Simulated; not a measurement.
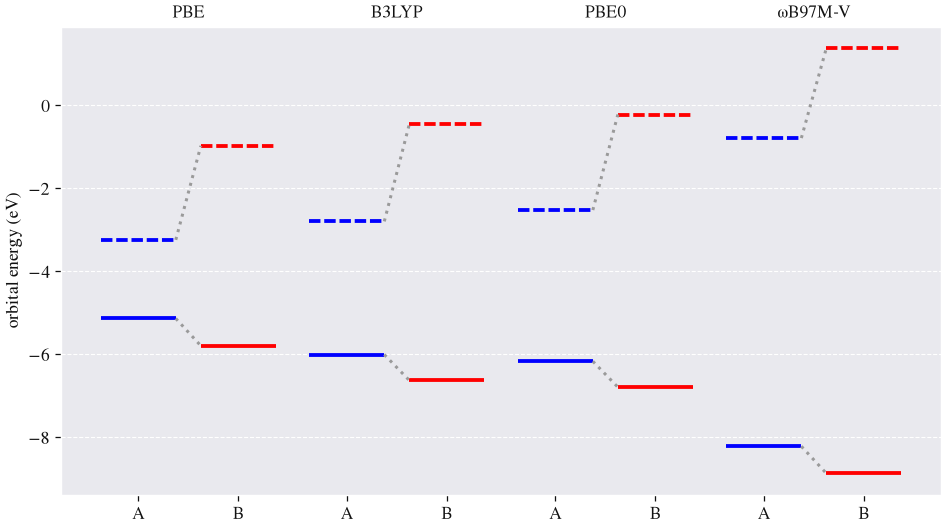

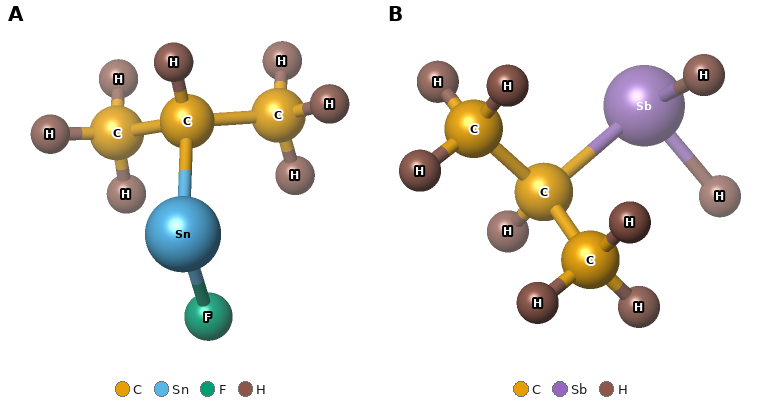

One change: A, C₃H₇FSn (SMILES C[CH](C)[Sn][F]), becomes B, C₃H₉Sb (SMILES C[CH](C)[SbH2]). SnF (bound through Sn) on C is replaced by SbH₂. HOMO (solid) and LUMO (dashed) computed in def2-TZVPP at PBE0-D4/def2-TZVP geometries, both minima by their frequencies, gas phase. Empty levels above zero depend strongly on the basis.

> What does the change do to HOMO and LUMO?

PBE: the HOMO falls by 0.66 eV, the LUMO rises by 2.27 eV, and the separation goes from 1.90 to 4.82 eV. B3LYP: the HOMO falls by 0.62 eV, the LUMO rises by 2.34 eV, and the separation goes from 3.21 to 6.18 eV. PBE0: the HOMO falls by 0.62 eV, the LUMO rises by 2.30 eV, and the separation goes from 3.65 to 6.57 eV. ωB97M-V: the HOMO falls by 0.65 eV, the LUMO rises by 2.17 eV, and the separation goes from 7.43 to 10.25 eV.

> Do the functionals agree on the effect?

They agree on the direction for both levels; the HOMO shift lies between −0.66 and −0.62 eV and the LUMO shift between 2.17 and 2.34 eV, while the separations themselves differ by up to 5.5 eV between functionals.

Caveats: core potentials past krypton; spin-orbit coupling is left out, and with Sn and Sb it can shift these values; one conformer of each flexible molecule.
